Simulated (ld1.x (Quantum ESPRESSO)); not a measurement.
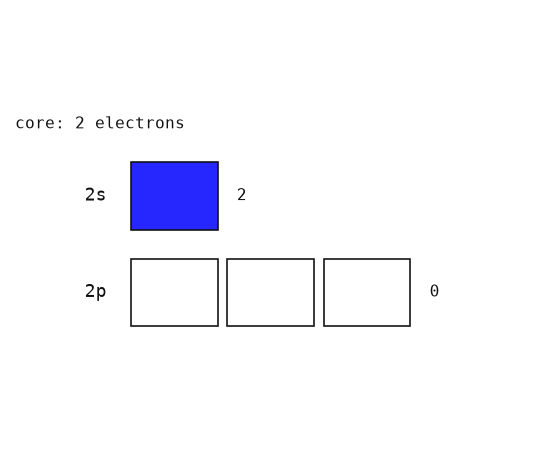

Fig. 1: The valence shells of the reference configuration: a box for each of the 2l + 1 orbitals, shaded by the share of the shell that is filled, with the electron count at the right. The shells are those of the unaltered input.

# Pseudopotential generation, with input and output: B

Boron (B, Z = 5), core [He], reference valence 2s2 2p0 (an ion of charge +1), valence charge 3. (This line and the method describe the unaltered input from which the odd one was made.) Level asked for: RRKJ potential, PBEsol, scalar-relativistic, made with ld1.x (Quantum ESPRESSO) 7.5.

### The input
```
 &input
   title='B', zed=5., rel=1, dft='PBESOL', iswitch=3,
   config='[He] 2s2 2p0',
   nld=2, rlderiv=3.15, eminld=-3.0, emaxld=5.0, deld=0.02
 /
 &inputp
   pseudotype=2, tm=.false., lloc=1,
   nlcc=.true., new_core_ps=.true., rcore=1.05,
   file_pseudopw='B.UPF', file_wfcaegen='ae.wfc', file_wfcncgen='nc.wfc', file_beta='beta', file_chi='chi'
 /
1
2S  1  0   2.00   0.00  1.25  1.25  0.0
2P  2  1   0.00   0.00  2.90  2.90  0.0
 &test
   configts(1)='2s2 2p0'
 /
```

Hardware: 1 CPU thread, shared host.

Command:
```bash
ld1.x < B.in > B.out
```

### Log
```
     Program LD1 v.7.5

 %%%%%%%%%%%%%%%%%%%%%%%%%%%%%%%%%%%%%%%%%%%%%%%%%%%%%%%%%%%%%%%%%%%%%%%%%%%%%%
     Error in routine ld1_setup (1):
     mismatch between lloc and l of the wavefunction chosen for local potential
 %%%%%%%%%%%%%%%%%%%%%%%%%%%%%%%%%%%%%%%%%%%%%%%%%%%%%%%%%%%%%%%%%%%%%%%%%%%%%%

     stopping ...
```

### What the run reported

| quantity | value |
| --- | --- |
| outcome | refused by the program |

### What went wrong

The input is odd on purpose: count of waves off by -1. The generator stopped with the message “ld1_setup: mismatch between lloc and l of the wavefunction chosen for local potential”.

Time and hardware: the run behind this lasted 0.02 s of wall time on one thread (processor not recorded).
